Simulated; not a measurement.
## Single-point calculation, with input and output: BSiH$_{3}$BrCl (charge +1)

BSiH$_{3}$BrCl, charge +1, multiplicity 2, set up with UKS wB97X-D/6-31G*.

The geometry comes from this level: PBE0-D4/def2-TZVP.

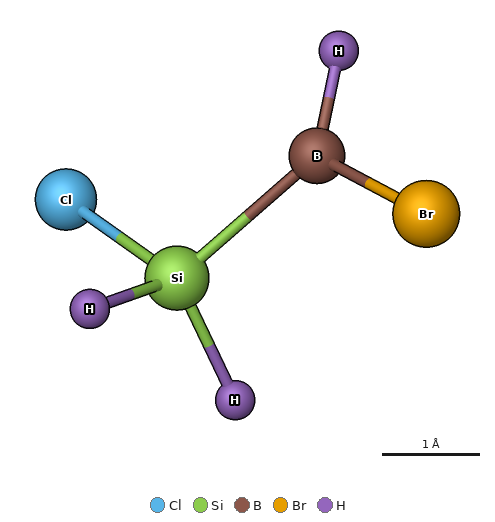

Fig. 1: The input geometry (ball-and-stick view, seen at a tilt). Bond lengths as drawn: B–Br 1.90 Å, B–H 1.19 Å, B–Si 2.01 Å, Cl–Si 2.06 Å and H–Si 1.49 Å.

### Input
```yaml
crystal:
  periodic: [false, false, false]
  atoms:
    - {symbol: Cl, position_ang: [0.213434, 2.483234, 0.253669]}
    - {symbol: Si, position_ang: [-0.557282, 0.572622, 0.168522]}
    - {symbol: B, position_ang: [0.864652, -0.780540, -0.260240]}
    - {symbol: Br, position_ang: [0.310426, -2.593697, -0.352369]}
    - {symbol: H, position_ang: [-1.613153, 0.549412, -0.876093]}
    - {symbol: H, position_ang: [-1.174199, 0.267157, 1.484661]}
    - {symbol: H, position_ang: [2.017521, -0.566088, -0.463951]}
basis:
  gaussian: {orbitals: "6-31G*"}
total_charge: 1
magnetization: {spin_polarized: true, initial_magnetization: 1}
hamiltonian: {xc: {name: wB97X-D}}
```

Command:
```bash
dft run in.yaml --threads 2 --pin off --events-out ev --progress --plain --max-ram 4352MiB
```

### The program's output
```
Error: YAML parse error: error: line 15 column 19: hamiltonian.xc: no functional is named "wB97X-D"; the names, which are not case-sensitive, are SVWN5, SPW92, PBE, PBE0, PBEsol, revPBE, revPBE0, RPBE, rPW86-PBE, HSE06, wPBEh, LC-wPBE, HISS, HF, BLYP, B3LYP, B3LYP5, BHLYP, CAM-B3LYP, r2SCAN, r2SCANh, r2SCAN0, r2SCAN50, B97, wB97, wB97X, wB97X-V, B97M-V, wB97M-V, B2PLYP, B2GP-PLYP, PBE0-DH, PBE-QIDH
  --> <input>:15:19
   |
13 | total_charge: 1
14 | magnetization: {spin_polarized: true, initial_magnetization: 1}
15 | hamiltonian: {xc: {name: wB97X-D}}
   |                   ^ hamiltonian.xc: no functional is named "wB97X-D"; the names, which are not case-sensitive, are SVWN5, SPW92, PBE, PBE0, PBEsol, revPBE, revPBE0, RPBE, rPW86-PBE, HSE06, wPBEh, LC-wPBE, HISS, HF, BLYP, B3LYP, B3LYP5, BHLYP, CAM-B3LYP, r2SCAN, r2SCANh, r2SCAN0, r2SCAN50, B97, wB97, wB97X, wB97X-V, B97M-V, wB97M-V, B2PLYP, B2GP-PLYP, PBE0-DH, PBE-QIDH
```

### What the run reported

```json
{"quantity": "outcome", "value": "refused by the program"}
{"quantity": "hardware", "value": "2 threads of INTEL XEON PLATINUM @ 2.30GHz, 23 GiB of memory available, shared host"}
```

### Diagnosis

A setting was made wrong on purpose: method. The program refused the input: “YAML parse error: error: line 15 column 19: hamiltonian.xc: no functional is named "wB97X-D" …”

Run time: the run behind this (7 atoms in its input) lasted 0.05 s of wall time on 2 threads of Intel Xeon Platinum 8581C. The machine was shared with other jobs. The program was a development build.
